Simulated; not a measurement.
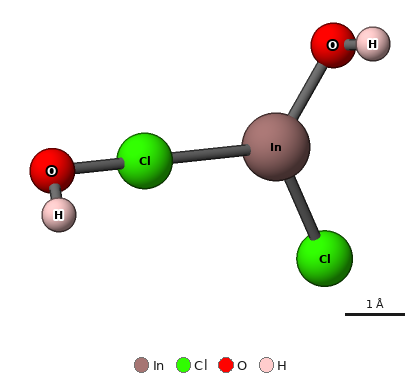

**Figure 1.** The structure as given in the input (ball-and-stick view, seen at a tilt). Sticks mark near contacts. Bond lengths as drawn: Cl–In 2.44 to 2.69 Å, Cl–O 1.89 Å, H–O 1.01 Å and In–O 1.99 Å.

# Geometry relaxation, with input and output: InH2Cl2O2 (part 1 of 2)

System: InH2Cl2O2, multiplicity 2.
Method: UKS PBE0-D4/def2-SVP.

The input holds or restrains some coordinates. It belongs to a series of runs on one base structure; here: pulled along the bonds that form and break, towards end A.

Input file:
```yaml
crystal:
  periodic: [false, false, false]
  atoms:
    - { symbol: In, position_ang: [0.0, 0.0, 0.0] }
    - { symbol: Cl, position_ang: [0.0, 0.0, 2.69] }
    - { symbol: O, position_ang: [1.7233, 0.0, -0.995] }
    - { symbol: H, position_ang: [2.0232, -0.9519, -1.1499] }
    - { symbol: Cl, position_ang: [-2.113, 0.0, -1.22] }
    - { symbol: O, position_ang: [0.0, 0.0, 4.58] }
    - { symbol: H, position_ang: [-0.5144, -0.8011, 4.9171] }
magnetization:
  spin_polarized: true
  initial_magnetization: 1
basis:
  gaussian: { orbitals: def2-SVP }
hamiltonian:
  xc: pbe0
  dispersion: d4
relax:
  f_tol: 0.15
  max_steps: 25
  restrain:
    - { distance: [1, 5], at: 2.79, k: 30.0 }
    - { distance: [0, 1], at: 2.44, k: 30.0 }
output:
  orbitals: {}
```

Machine: 4 threads of Arm Neoverse V2, 24 GiB of memory available, shared host.

Command:
```bash
dft run input.yaml --threads 4 --pin off --max-ram 5120MiB --backend cpu --events-out ev --progress --plain --runs-dir out
```

Output:
```
The last accepted step is kept in [file] (removed where the run ends without a failure and the disk answers)
Engine: dft, aarch64-unknown-linux-gnu
Functional definition: PBE0
  parameter a = 0.25
  parameter kappa = 0.804
  parameter beta = 0.06672455060314922
  exchange = (1 - a)*pbe_x(kappa = kappa, mu = beta*pi^2/3) + a*exact_x
  correlation = pbe_c(beta = beta)
1098 factors; integrals over basis functions are off by at most 2.7e-4 eV
mean field evaluation 1: about -34311.6370 eV, gradient 4.8e1 eV
mean field evaluation 2: about -34195.1193 eV, gradient 1.4e2 eV
mean field evaluation 4: about -34320.5939 eV, gradient 9.3e0 eV
mean field evaluation 8: about -34321.0755 eV, gradient 3.5e-1 eV
mean field evaluation 16: about -34321.1168 eV, gradient 2.6e-3 eV
mean field evaluation 32: about -34321.0953 eV, gradient 1.2e0 eV
mean field -34321.11683821 eV, -1261.2777801155 hartree, gradient 3.3e-5 eV, S^2 0.782001; 2 other end points of the search recorded, 0 dependent functions left out
the calculation of the forces begins
reference -34321.11687524 eV, -1261.2777814764 hartree; 37, 36 occupied and 63, 64 virtual orbitals, 1098 factors
relax step   1: F+E_penalty+E_count = -34321.24473562 eV  Δ(F+E_penalty+E_count) = +0.000e0 eV  max|allowed force component| = 1.840e0 eV/Å  E_restraint = 13.08750000 eV  max|allowed force component, restraints' pulls added| = 3.589e1 eV/Å  Δτ_max = 0.0000 Å  (66 SCF iters, accepted)
  distance Cl 1 - O 5 = 1.8900 Å
  distance In 0 - Cl 1 = 2.6900 Å
these checks for a lower state are left out or cut short: starts, cluster_reference, orbital_swaps, neighbouring_geometries, increment
1098 factors; integrals over basis functions are off by at most 2.5e-4 eV
mean field -34321.84604910 eV, -1261.3045781216 hartree, gradient 1.3e-5 eV, S^2 0.758898; 0 other end points of the search recorded, 0 dependent functions left out
[... from here on the field's lines of each further geometry are left out, up to the last ...]
relax step   2: F+E_penalty+E_count = -34321.97441612 eV  Δ(F+E_penalty+E_count) = -7.297e-1 eV  max|allowed force component| = 2.150e0 eV/Å  E_restraint = 4.55635587 eV  max|allowed force component, restraints' pulls added| = 1.966e1 eV/Å  Δτ_max = 0.1949 Å  (64 SCF iters, accepted)
relax step   3: F+E_penalty+E_count = -34322.32948995 eV  Δ(F+E_penalty+E_count) = -3.551e-1 eV  max|allowed force component| = 3.967e-1 eV/Å  E_restraint = 0.62079080 eV  max|allowed force component, restraints' pulls added| = 5.631e0 eV/Å  Δτ_max = 0.1950 Å  (108 SCF iters, accepted)
relax step   4: F+E_penalty+E_count = -34322.31024598 eV  Δ(F+E_penalty+E_count) = +1.924e-2 eV  max|allowed force component| = 1.084e0 eV/Å  E_restraint = 0.01132881 eV  max|allowed force component, restraints' pulls added| = 1.084e0 eV/Å  Δτ_max = 0.1976 Å  (127 SCF iters, accepted)
relax step   5: F+E_penalty+E_count = -34322.35055880 eV  Δ(F+E_penalty+E_count) = -4.031e-2 eV  max|allowed force component| = 9.861e-1 eV/Å  E_restraint = 0.01379266 eV  max|allowed force component, restraints' pulls added| = 1.113e-1 eV/Å  Δτ_max = 0.1795 Å  (129 SCF iters, accepted)
relax step   6: F+E_penalty+E_count = -34322.24586720 eV  Δ(F+E_penalty+E_count) = +1.047e-1 eV  max|allowed force component| = 2.271e0 eV/Å  E_restraint = 0.01763299 eV  max|allowed force component, restraints' pulls added| = 2.271e0 eV/Å  Δτ_max = 0.1776 Å  (124 SCF iters, rejected (line search))
relax step   7: F+E_penalty+E_count = -34322.36170876 eV  Δ(F+E_penalty+E_count) = -1.115e-2 eV  max|allowed force component| = 9.721e-1 eV/Å  E_restraint = 0.01417925 eV  max|allowed force component, restraints' pulls added| = 6.962e-1 eV/Å  Δτ_max = 0.0856 Å  (116 SCF iters, accepted)
relax step   8: F+E_penalty+E_count = -34322.38740746 eV  Δ(F+E_penalty+E_count) = -2.570e-2 eV  max|allowed force component| = 9.752e-1 eV/Å  E_restraint = 0.01305396 eV  max|allowed force component, restraints' pulls added| = 4.415e-1 eV/Å  Δτ_max = 0.1000 Å  (113 SCF iters, accepted)
relax step   9: F+E_penalty+E_count = -34322.41349887 eV  Δ(F+E_penalty+E_count) = -2.609e-2 eV  max|allowed force component| = 9.721e-1 eV/Å  E_restraint = 0.01104880 eV  max|allowed force component, restraints' pulls added| = 5.970e-1 eV/Å  Δτ_max = 0.1500 Å  (120 SCF iters, accepted)
relax step  10: F+E_penalty+E_count = -34322.46420366 eV  Δ(F+E_penalty+E_count) = -5.070e-2 eV  max|allowed force component| = 9.284e-1 eV/Å  E_restraint = 0.01385889 eV  max|allowed force component, restraints' pulls added| = 9.363e-2 eV/Å  Δτ_max = 0.2000 Å  (117 SCF iters, accepted)
relax step  11: F+E_penalty+E_count = -34322.23322980 eV  Δ(F+E_penalty+E_count) = +2.310e-1 eV  max|allowed force component| = 3.206e0 eV/Å  E_restraint = 0.01382331 eV  max|allowed force component, restraints' pulls added| = 3.206e0 eV/Å  Δτ_max = 0.1986 Å  (124 SCF iters, rejected (line search))
relax step  12: F+E_penalty+E_count = -34322.45661995 eV  Δ(F+E_penalty+E_count) = +7.584e-3 eV  max|allowed force component| = 9.507e-1 eV/Å  E_restraint = 0.01006819 eV  max|allowed force component, restraints' pulls added| = 1.632e-1 eV/Å  Δτ_max = 0.0992 Å  (125 SCF iters, rejected (line search))
the calculation of the forces begins
reference -34322.33916329 eV, -1261.3226997337 hartree; 37, 36 occupied and 63, 64 virtual orbitals, 1099 factors
relax step  13: F+E_penalty+E_count = -34322.46725661 eV  Δ(F+E_penalty+E_count) = -3.053e-3 eV  max|allowed force component| = 9.288e-1 eV/Å  E_restraint = 0.01320236 eV  max|allowed force component, restraints' pulls added| = 1.137e-1 eV/Å  Δτ_max = 0.0475 Å  (125 SCF iters, accepted)
  distance Cl 1 - O 5 = 2.7918 Å
  distance In 0 - Cl 1 = 2.4104 Å
1099 factors; integrals over basis functions are off by at most 4.8e-4 eV
mean field evaluation 288: about -34322.2952 eV, gradient 8.7e-1 eV
```

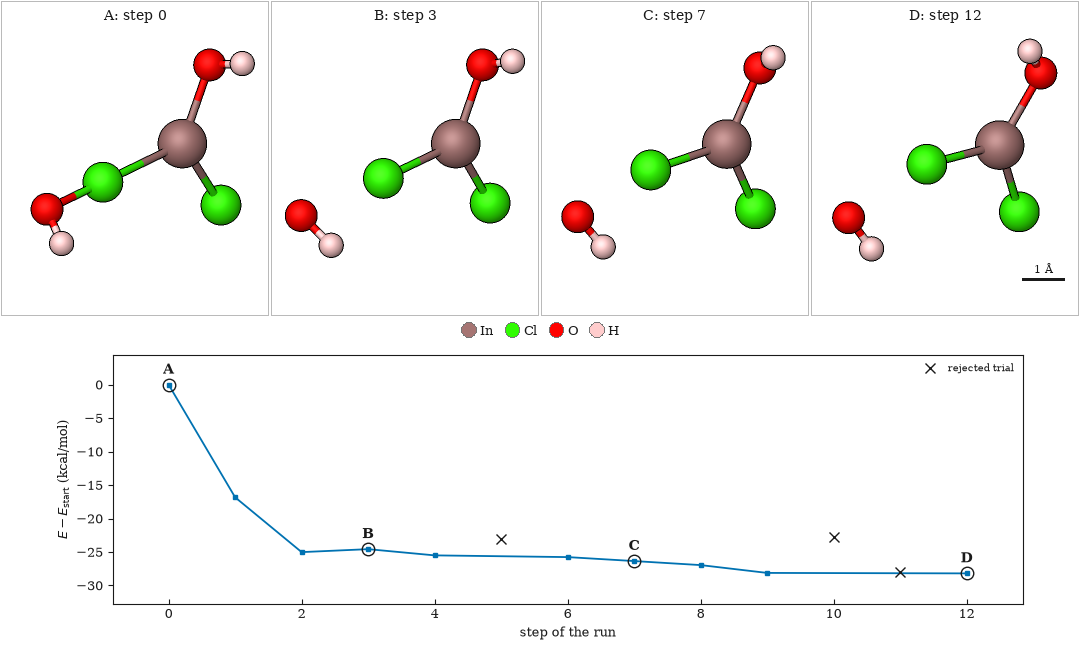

**Figure 2.** Frames of the restrained relaxation (ball-and-stick view, seen at a tilt) above the curves, on which the letters mark them (the first geometry is step 0 here and step 1 in the log).

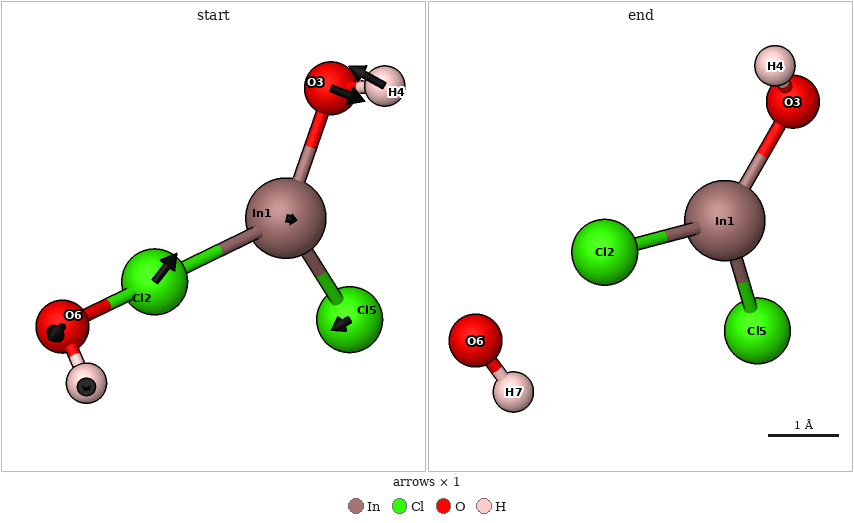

**Figure 3.** Before (left) and after (right) the restrained relaxation, at one scale (ball-and-stick view, seen at a tilt). The black arrows give the displacements, at true length. The largest move after the best rigid fit is that of H4, 0.61 Å. Largest moves by element: H 0.61 Å, O 0.55 Å, Cl 0.54 Å, In 0.18 Å. Distances before and after: Cl2–O6 1.890 → 2.792 Å, In1–Cl2 2.690 → 2.410 Å, In1–Cl5 2.440 → 2.318 Å, O3–H4 1.010 → 0.969 Å. Bonds break: Cl2–O6 (1.89 → 2.79 Å). After 12 geometry steps the energy has fallen by 28.2 kcal/mol. The largest force component goes from 1.8 to 0.93 eV/Å. The line search rejected the trial steps at points 5, 10, 11 (counted from 0) and went back. (Atoms are counted from 1 in the order of the input.)

```
mean field -34322.33912727 eV, -1261.3226984103 hartree, gradient 7.8e-8 eV, S^2 0.752202; 3 other end points of the search recorded, 0 dependent functions left out
the calculation of the forces begins
reference -34322.33916329 eV, -1261.3226997337 hartree; 37, 36 occupied and 63, 64 virtual orbitals, 1099 factors
Total energy: -34322.46729262 eV, -1261.3274083999 hartree
Atom 0 at    -0.039953    -0.132425    -0.108872 Å, force     0.144532     0.026753     0.815530 eV/Å
Atom 1 at     0.342996    -0.067437     2.270015 Å, force    -0.116601    -0.029366    -0.928820 eV/Å
Atom 2 at     1.493368    -0.360968    -1.337688 Å, force     0.077461    -0.042398     0.092769 eV/Å
Atom 3 at     2.316837    -0.513330    -0.850595 Å, force    -0.113671     0.045228    -0.062299 eV/Å
Atom 4 at    -2.208393     0.081354    -0.900432 Å, force     0.024758    -0.000098     0.018812 eV/Å
Atom 5 at     0.019206    -0.177440     5.040821 Å, force    -0.054843    -0.026860     0.054100 eV/Å
Atom 6 at    -0.804960    -0.582754     4.708951 Å, force     0.038364     0.026742     0.009909 eV/Å
Dipole moment:     0.029174    -0.200671    -0.228865 e Å
```

Trajectory as extended XYZ (Å, eV, eV/Å), 13 frames, from step=1 to step=13:
```
7
Properties=species:S:1:pos:R:3:forces:R:3 step=1 energy=-34321.24474
In    0.0000    0.0000    0.0000   -1.0921  -0.0385   0.4828
Cl    0.0000    0.0000    2.6900   -0.1092  -0.1434  -1.3948
O     1.7233    0.0000   -0.9950    0.7554  -1.8403  -0.4173
H     2.0232   -0.9519   -1.1499   -0.4859   1.8202   0.2780
Cl   -2.1130    0.0000   -1.2200    0.8141   0.0155   0.5119
O     0.0000    0.0000    4.5800   -0.6023  -0.9658   1.5885
H    -0.5144   -0.8011    4.9171    0.7199   1.1523  -1.0492
7
Properties=species:S:1:pos:R:3:forces:R:3 step=2 energy=-34321.97442
In   -0.0141   -0.0017    0.0215   -0.4832  -0.1050   0.4463
Cl    0.0014    0.0030    2.4951   -0.0216   0.0447  -2.1502
O     1.7224   -0.0123   -0.9943   -0.1236  -0.8657   0.0979
H     2.0208   -0.9395   -1.1479   -0.2594   0.8940   0.1498
Cl   -2.0958    0.0004   -1.2084    0.8950   0.0271   0.6102
O     0.0043    0.0059    4.7350   -0.2687  -0.4283   1.0407
H    -0.5199   -0.8088    4.9213    0.2614   0.4332  -0.1948
```

The PBE0-D4/def2-SVP relaxation behind this (7 atoms in its input) took 73 s of wall time on 4 threads of Arm Neoverse V2. The machine was shared, so the time is rough. The program was a development build.
